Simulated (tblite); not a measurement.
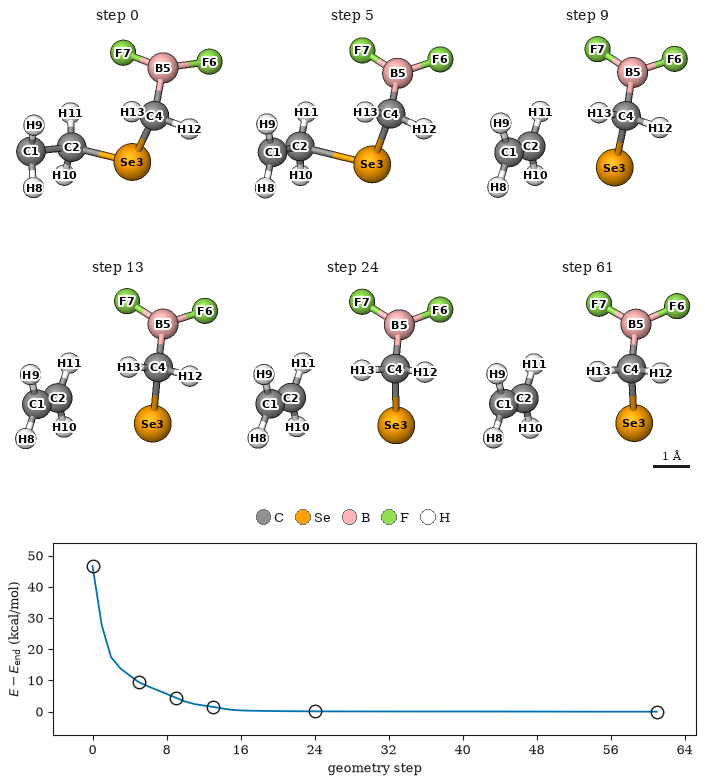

Frames of a relaxation of C3H6BF2Se (multiplicity 2), marked on the history of the run. A ball-and-stick model, seen from a free direction.

The calculation used GFN2-xTB geometry optimisation, gas phase (tblite). 

Q: Describe the path.

A: The largest move after the best rigid fit is that of Se3, 0.94 Å. By element the largest moves are Se 0.94 Å, C 0.51 Å, H 0.44 Å, F 0.25 Å, B 0.22 Å. Some distances before and after: C2–Se3 1.925 → 3.311 Å, C1–Se3 2.885 → 3.728 Å, C1–C2 1.528 → 1.319 Å, B5–F7 1.466 → 1.317 Å. Bonds break: C2–Se3 (1.92 → 3.31 Å). Among the angles between lasting bonds that change: C1–C2–H10 105.0° → 121.8°, C2–C1–H8 106.2° → 122.1°, H10–C2–H11 105.8° → 116.3°. After 61 geometry steps the energy has fallen by 46.7 kcal/mol. From step 0 to 5: B5 moves most (0.22 Å), energy −37.2 kcal/mol. From step 5 to 9: Se3 moves most (0.23 Å), energy −4.97 kcal/mol. From step 9 to 13: Se3 moves most (0.26 Å), energy −2.95 kcal/mol. From step 13 to 24: Se3 moves most (0.25 Å), energy −1.43 kcal/mol. From step 24 to 61: F6 moves most (0.18 Å), energy −0.11 kcal/mol.

| step | E − E(0), kcal/mol |
| --- | --- |
| 0 | 0.00 |
| 1 | -18.99 |
| 2 | -29.16 |
| 3 | -32.77 |
| 4 | -35.04 |
| 5 | -37.21 |
| 6 | -38.54 |
| 7 | -39.76 |
| 8 | -40.96 |
| 9 | -42.18 |
| 10 | -43.40 |
| 13 | -45.13 |
| 15 | -46.06 |
| 18 | -46.40 |
| 21 | -46.51 |
| 23 | -46.54 |
| 26 | -46.58 |
| 29 | -46.58 |
| 31 | -46.59 |
| 34 | -46.60 |
| 37 | -46.61 |
| 40 | -46.61 |
| 42 | -46.61 |
| 45 | -46.62 |
| 48 | -46.63 |
| 50 | -46.64 |
| 53 | -46.66 |
| 56 | -46.66 |
| 58 | -46.66 |
| 61 | -46.66 |

The GFN2-xTB geometry optimisation behind this (13 atoms in its input) took 0.29 s on one thread of Arm Neoverse V2, with a peak memory of 0.18 GiB. The host was shared, so the time is rough.
